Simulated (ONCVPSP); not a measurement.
# Fluorine: generating and testing an ONCV potential

Aim: build the potential from the settings below, then test how well it stands in for the atom: other configurations, scattering, ghost states and the plane-wave cutoff that it needs.

The numbers are computed with ONCVPSP 4.0.1.1 (patched build) (PBEsol, scalar-relativistic, spin-unpolarised reference atom).

### 1 The atom and the settings

Typed settings, in words:

| Quantity | Value |
| --- | --- |
| element | fluorine (F, Z = 9) |
| type | optimised norm-conserving Vanderbilt (ONCV) |
| frozen core | [He] |
| valence charge | 7 |
| reference configuration | 2s2 2p5 |
| partial waves | 2s: rc 0.70 bohr, ncon 5, nbas 9, qcut 8 1/bohr, local; 2p: rc 1.45 bohr, ncon 4, nbas 7, qcut 11.1 1/bohr, 1 projector; d scattering state at 0.08 Ha: rc 1.50 bohr, ncon 4, nbas 9, qcut 7.2 1/bohr, 2 projectors, debl 1.6 Ha |
| local potential | the s channel |
| core correction | Teter function, fcfact 1.75, rcfact 1.1 |

An earlier all-electron run gives the scale for the radii.

All-electron outer shells of the reference configuration (PBEsol, scalar-relativistic, ld1.x):

| shell | level (eV) | outermost node (bohr) | outermost maximum (bohr) |
| --- | --- | --- | --- |
| 1s | -661.16 | – | 0.11 |
| 2s | -29.72 | 0.24 | 0.76 |
| 2p | -11.05 | – | 0.71 |

### 2 The generation run

F.dat reads:

```
# ATOM AND REFERENCE CONFIGURATION
# atsym  z   nc   nv     iexc    psfile
  F 9.00    1    2  -116133      upf
#
#   n    l    f
    1    0    2.00
    2    0    2.00
    2    1    5.00
#
# PSEUDOPOTENTIAL AND OPTIMIZATION
# lmax
    2
#
#   l,   rc,      ep,       ncon, nbas, qcut
    0    0.70    0.00    5    9    8.00
    1    1.45    0.00    4    7   11.10
    2    1.50    0.08    4    9    7.20
#
# LOCAL POTENTIAL
# lloc, lpopt,  rc(5),   dvloc0
    0    5    0.70    0.00
#
# VANDERBILT-KLEINMAN-BYLANDER PROJECTORs
# l, nproj, debl
    0    0    3.70
    1    1    0.70
    2    2    1.60
#
# MODEL CORE CHARGE
# icmod, fcfact, rcfact
    3    1.75    1.10
#
# LOG DERIVATIVE ANALYSIS
# epsh1, epsh2, depsh
   -3.00    5.00    0.02
#
# OUTPUT GRID
# rlmax, drl
    6.00    0.01
#
# TEST CONFIGURATIONS
# ncnf
    4
# nvcnf
#   n    l    f
    2
    2    0    2.00
    2    1    4.00
#
    2
    2    0    2.00
    2    1    3.00
#
    2
    2    0    2.00
    2    1    2.00
#
    2
    2    0    2.00
    2    1    4.50
#
```

The run is started by

```console
$ oncvpsp.x < F.dat > F.out
```

The output, F.out (without the consistency checks and plot data):

```text
ONCVPSP  (Optimized Norm-Conservinng Vanderbilt PSeudopotential)
scalar-relativistic version 4.0.1.1, modified

#   n    l    f        energy (Ha)
    1    0    2.00    -2.4297297E+01
    2    0    2.00    -1.0922101E+00
    2    1    5.00    -4.0614829E-01

Reference configufation results
  iterations    20
  all-electron total energy (Ha)   -9.94479506D+01

Begin loop to  construct optimized pseudo wave functions
and semi-local pseudopoentials for all angular momenta

Calculating optimized projector #   1

 for l=   0

    Fraction of norm inside rc  0.269061
    Optimizing pswf for qcut=   8.01 a_B^-1,  ecut=  32.11 Ha
    Residual kinetic energy error=  1.74D-02 Ha

    Energy error per electron        Cutoff
         Ha          eV             Ha
         0.01000     0.27211       37.34
         0.00100     0.02721      215.18
         0.00010     0.00272      421.23
         0.00001     0.00027      482.90

Calculating optimized projector #   1

 for l=   1

    Fraction of norm inside rc  0.767677
    Optimizing pswf for qcut=  11.10 a_B^-1,  ecut=  61.58 Ha
    Residual kinetic energy error=  2.68D-08 Ha

    Energy error per electron        Cutoff
         Ha          eV             Ha
         0.01000     0.27211       29.65
         0.00100     0.02721       37.96
         0.00010     0.00272       45.09
         0.00001     0.00027       50.62

   Wellstate for l =  2  n =  3
     eigenvalue =   0.0800
     asymptotic potential =   0.5800
     half-point radius = 26.0090

   Wellstate for l =  2  n =  4
     eigenvalue =   1.6800
     asymptotic potential =   2.1800
     half-point radius =  3.8846

Calculating optimized projector #   1

 for l=   2

    Fraction of norm inside rc  0.000064
    Optimizing pswf for qcut=   7.20 a_B^-1,  ecut=  25.94 Ha
    Residual kinetic energy error=  2.24D-09 Ha

    Energy error per electron        Cutoff
         Ha          eV             Ha
         0.01000     0.27211        0.08
         0.00100     0.02721        0.30
         0.00010     0.00272        0.82
         0.00001     0.00027        3.67

Calculating optimized projector #   2

 for l=   2

    Fraction of norm inside rc  0.135256
    Optimizing pswf for qcut=   7.20 a_B^-1,  ecut=  25.94 Ha
    Residual kinetic energy error=  2.88D-05 Ha

    Energy error per electron        Cutoff
         Ha          eV             Ha
         0.01000     0.27211        9.47
         0.00100     0.02721       16.85
         0.00010     0.00272       23.01
         0.00001     0.00027       29.85

Construct Vanderbilt / Kleinmman-Bylander projectors

B matrix Hermiticity error, ll=   2
   1   2    4.3187E-07

  Orthonormal projector coefficients -3.0059E+00 -1.9372E+00

Model core correction analysis
  based on d2Exc/dn_idn_j

d2excae - all-electron derivatives

   -5.397148D-02   -4.678444D-02
   -4.678586D-02   -4.581558D-02

d2excps - pseudofunction derivatives with no core correction

   -5.314909D-02   -4.905878D-02
   -4.905963D-02   -4.683671D-02

rms 2nd derivative error    1.736494E-03

rmatch, rhocmatch    0.3356   16.3574

Teter function model core charge with specified parameters

d2excps - pseudofunction derivatives with core correction

   -5.254706D-02   -4.883077D-02
   -4.883132D-02   -4.664807D-02

rms 2nd derivative error    1.665334E-03

Pseudoatom total energy  -23.786259

Diagnostic tests using Vanderbilt-Kleinman-Bylander pseudopotentials
  1 or more projectors used as specified by nproj input data

   l    rcore       rmatch      e in        delta e   norm test  slope test

   0   0.7004018   0.7216675  -1.0922101  -0.0000323   0.9999991   0.9999064

   1   1.4531180   1.4972378  -0.4061483  -0.0000026   0.9999975   1.0000071

   2   1.5062212   1.5519534   0.0800000   0.0000053   1.0000277   1.0000277
   2   1.5062212   1.5519534   1.6800000   0.0000191   1.0000692   1.0000692

 Testing for bound ghosts
   n   l    E NL Schr. Eq   E Basis Diag.   E Cutoff

   2   1       -0.406151       -0.400434     73.09

 Testing for highly-localized positive-energy ghosts
       l    <radius>/rc     E Basis Diag.   E Cutoff

Test configuration 0

   n   l     f        eae           eps        diff
   1   0  2.0000  -24.29729709
   2   0  2.0000   -1.09221012   -1.09224241   -3.23D-05
   2   1  5.0000   -0.40614829   -0.40615091   -2.62D-06

    Total energies and differences
      AE_ref= -9.94479506D+01  AE_tst= -9.94479506D+01  dif=  0.00D+00
      PS_ref= -2.37862585D+01  PS_tst= -2.37862585D+01  dif= -2.49D-14
      PSP excitation error=  2.49D-14

Test configuration 1

   n   l     f        eae           eps        diff
   1   0  2.0000  -25.05871057
   2   0  2.0000   -1.73391728   -1.73522811   -1.31D-03
   2   1  4.0000   -1.03707069   -1.03525513    1.82D-03

    Total energies and differences
      AE_ref= -9.94479506D+01  AE_tst= -9.87380723D+01  dif=  7.10D-01
      PS_ref= -2.37862585D+01  PS_tst= -2.30769073D+01  dif=  7.09D-01
      PSP excitation error=  5.27D-04

Test configuration 2

   n   l     f        eae           eps        diff
   1   0  2.0000  -26.01773783
   2   0  2.0000   -2.48991970   -2.49006307   -1.43D-04
   2   1  3.0000   -1.79621314   -1.78576370    1.04D-02

    Total energies and differences
      AE_ref= -9.94479506D+01  AE_tst= -9.73313756D+01  dif=  2.12D+00
      PS_ref= -2.37862585D+01  PS_tst= -2.16754547D+01  dif=  2.11D+00
      PSP excitation error=  5.77D-03

Test configuration 3

   n   l     f        eae           eps        diff
   1   0  2.0000  -27.15917811
   2   0  2.0000   -3.34176194   -3.33418504    7.58D-03
   2   1  2.0000   -2.66750771   -2.63497834    3.25D-02

    Total energies and differences
      AE_ref= -9.94479506D+01  AE_tst= -9.51084546D+01  dif=  4.34D+00
      PS_ref= -2.37862585D+01  PS_tst= -1.94725063D+01  dif=  4.31D+00
      PSP excitation error=  2.57D-02

Test configuration 4

   n   l     f        eae           eps        diff
   1   0  2.0000  -24.65183087
   2   0  2.0000   -1.39705573   -1.39782029   -7.65D-04
   2   1  4.5000   -0.70409978   -0.70369283    4.07D-04

    Total energies and differences
      AE_ref= -9.94479506D+01  AE_tst= -9.91719592D+01  dif=  2.76D-01
      PS_ref= -2.37862585D+01  PS_tst= -2.35103189D+01  dif=  2.76D-01
      PSP excitation error=  5.17D-05
```

Wall time 3.1 s (1 thread of Neoverse-V1, shared host).

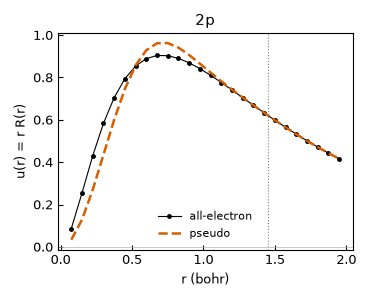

All-electron and pseudo partial waves (2p), with the matching radii dotted. The curves join 26 sampled radii.

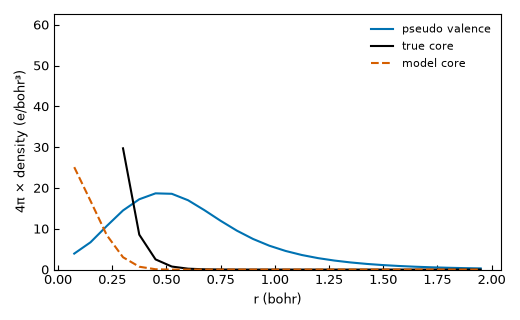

Valence density, true core and model core. The true core is left out near the nucleus, where the program caps it.

### 3 The configuration tests of the same run

The tests as a table, with energies relative to 2s2 2p5.

```tsv
valence configuration	charge	ΔE all-electron (eV)	error AE − PS (meV)
2s2 2p4	+1	19.317	+14
2s2 2p3	+2	57.595	+157
2s2 2p2	+3	118.083	+699
2s2 2p4.5	+0.5	7.510	+1.4
```

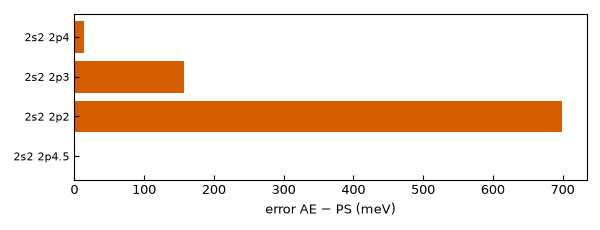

Error of the potential in each test configuration.

### 4 Logarithmic derivatives

Taken from the files of the generation run. The phase is arctan(r·R′/R) of the radial function R, unwrapped, with energies in Ha. A pole is an energy at which the radial function vanishes at the test radius. The pseudo phase is shifted by a multiple of π to meet the all-electron one at the reference energy. Levels narrower than the energy grid can be missing from the poles. The last column is the largest difference on the grid between −0.5 and +0.5 Ha.

| channel | radius (bohr) | reference (Ha) | poles AE | poles PS | window around the reference with phases within 0.05 rad (Ha) | largest difference near zero (rad) |
| --- | --- | --- | --- | --- | --- | --- |
| s | 0.71 | -1.09 | none | none | the whole range | 0.001 |
| p | 1.47 | -0.41 | 0.28 | 0.29 | below 1.7 | 0.004 |
| d | 1.52 | 0.08 | 4.69 | 4.69 | the whole range | 0.000 |

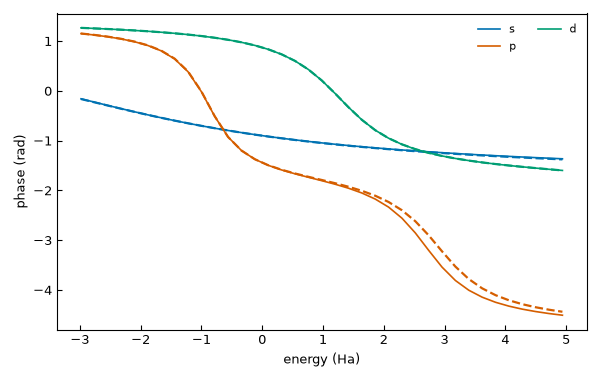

All-electron (solid) and pseudo (dashed) phases against energy.

### 5 Plane-wave cutoff and ghosts

From the same output: the cutoffs (Ha) at which the residual kinetic energy of the hardest occupied pseudo-wave falls to 1 and 0.1 mHa per electron are 215 Ha and 421 Ha.

The program's own ghost test: no bound ghost flagged; no localised positive-energy state flagged.

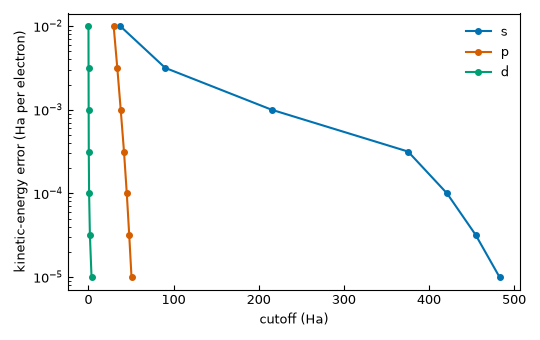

Convergence profile of the first projector's wave in each channel.

### 6 Outcome

| quantity | value |
| --- | --- |
| cutoffs for 1 and 0.1 mHa per electron, occupied waves | 215 Ha and 421 Ha |
| bound ghosts | none found |
| GHOST(+) flags | none at low energy |
| largest test error (AE − PS) | +699 meV, for 2s2 2p2 |
| largest phase difference near zero energy, channels read | 0.004 rad |
| rms error of d²Exc/dn², without and with the model core | 1.74 and 1.67 mHa |

By total energies transferability is poor: the largest error is 699 meV on 118.1 eV, for 2s2 2p2. That test lies far up in energy; among those under 40 eV, nearer to bonding, the largest error is 14 meV. It counts as very hard, with 215 Ha needed at the looser tolerance. At the looser tolerance the 2s wave is the slowest; 2p needs 38 Ha. The program's ghost test flags no bound state. Near zero energy the phases of the channels with partial waves agree within 0.004 rad. These are tests on the free atom; a crystal test is still owed.
